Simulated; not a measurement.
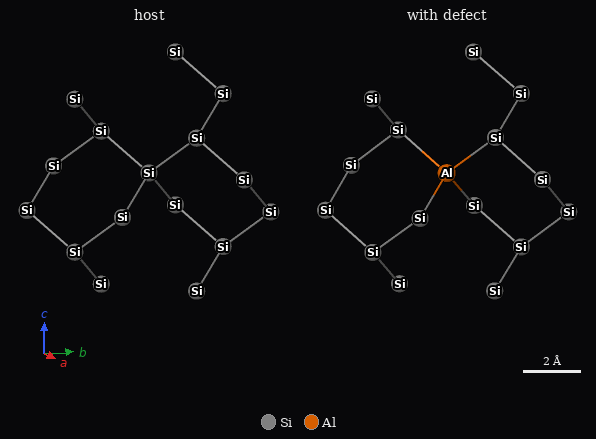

Left: perfect Si. Right: the same region with one point defect, after relaxing the atoms in a supercell of 64 sites. Style: ball-and-stick. Shown: the atoms within 4.6 Å of one point, in a slice 4.2 Å thick across the line of sight, slightly off an axis.

Computed with an electronic-structure code, DFT, PBEsol, PAW, plane waves. (plane-wave cutoff 420 eV; k-point mesh 1 × 1 × 1; mesh shifted by (0.25, 0.25, 0.25); no spin polarisation) Fermi-Dirac smearing of 0.01 eV. A uniform background neutralises the charged cell. The axes drawn are those of the host's conventional cell.

Question: What kind of defect was made?

Answer: A silicon atom is replaced by aluminium.

The charge state of the cell is −1.

Question: How does the lattice respond?

Answer: In the host the Si atom has 4 Si at 2.35 Å; the Al atom ends with 4 Si at 2.40 to 2.41 Å. Of the host's atoms, a silicon atom moves furthest from its site, by 0.06 Å.

Limits of the set-up: the cell is charged, on a uniform background, and energies carry no finite-size correction.
